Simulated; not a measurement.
# Ionisation energy of 1T-MgCl₂ under 1T-SnS₂

1T-MgCl₂ under 1T-SnS₂ between vacuum on both sides (PBE-D3(BJ), 18 × 18 k-points in the plane). The curve is the electrostatic potential energy of an electron, averaged over planes parallel to the surface; zero is the valence edge.

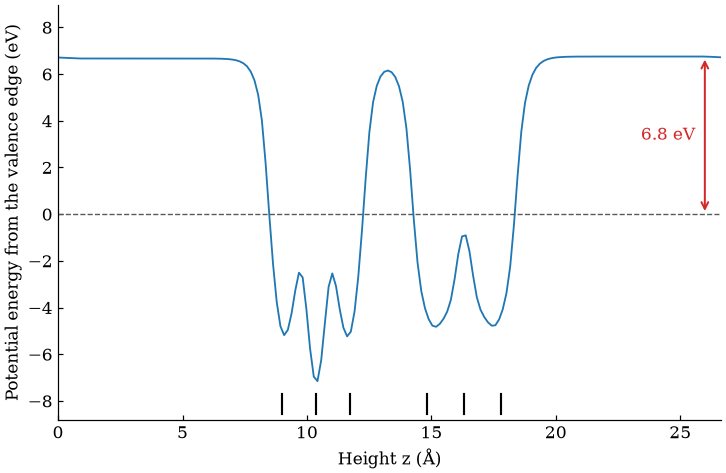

Away from the layers the potential is flat, and its height above the valence edge is the ionisation energy: 6.8 eV on the upper face and 6.7 eV on the lower one. The ticks at the foot mark the six atomic layers, 8.8 Å from the first to the last. Near the atoms the curve depends on how their cores are smoothed; only its flat parts count here. PBE puts the valence edge too high as a rule, so measured ionisation energies tend to be larger. Both sheets share one cell in the plane, so at least one of them is strained.

Unless a measurement is named, the values are calculated.

Run time: 41 s on 2 threads of Intel Xeon at 2.70GHz, shared host (SCF, bands and DOS, PBE-D3(BJ), MgSnS2Cl2, 6 atoms, k-mesh 18×18×1, cutoff 420 eV).
